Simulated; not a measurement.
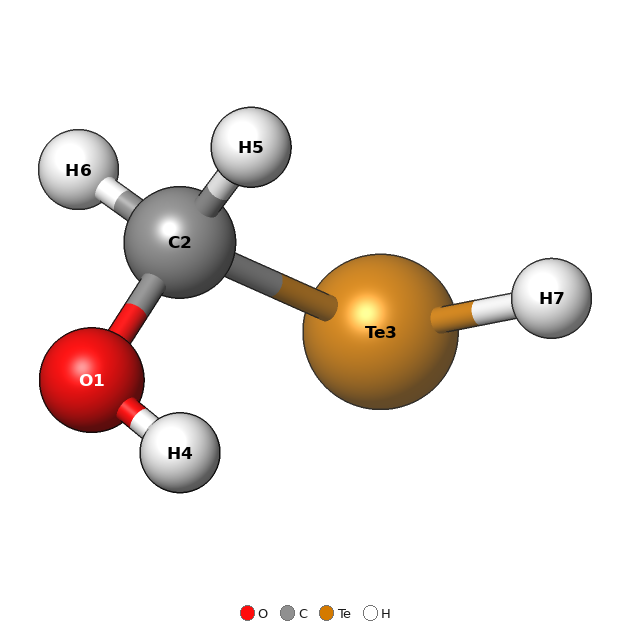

Computed geometry: PBE0-D4/def2-TZVP optimisation. No frequency run is at hand to confirm it as a minimum.

Give these bond angles: C2–O1–H4, O1–C2–Te3, O1–C2–H5, O1–C2–H6, Te3–C2–H5, Te3–C2–H6, H5–C2–H6, C2–Te3–H7.

| angle | degrees |
| --- | --- |
| C2–O1–H4 | 109.1 |
| O1–C2–Te3 | 115.2 |
| O1–C2–H5 | 113.8 |
| O1–C2–H6 | 107.6 |
| Te3–C2–H5 | 105.3 |
| Te3–C2–H6 | 105.4 |
| H5–C2–H6 | 109.2 |
| C2–Te3–H7 | 93.0 |

Time and hardware: the PBE0-D4/def2-TZVP relaxation behind this (7 atoms in its input) needed 18 s of wall time on 2 threads of Intel Xeon 6975P-C. The host was shared, and the program was a development build.
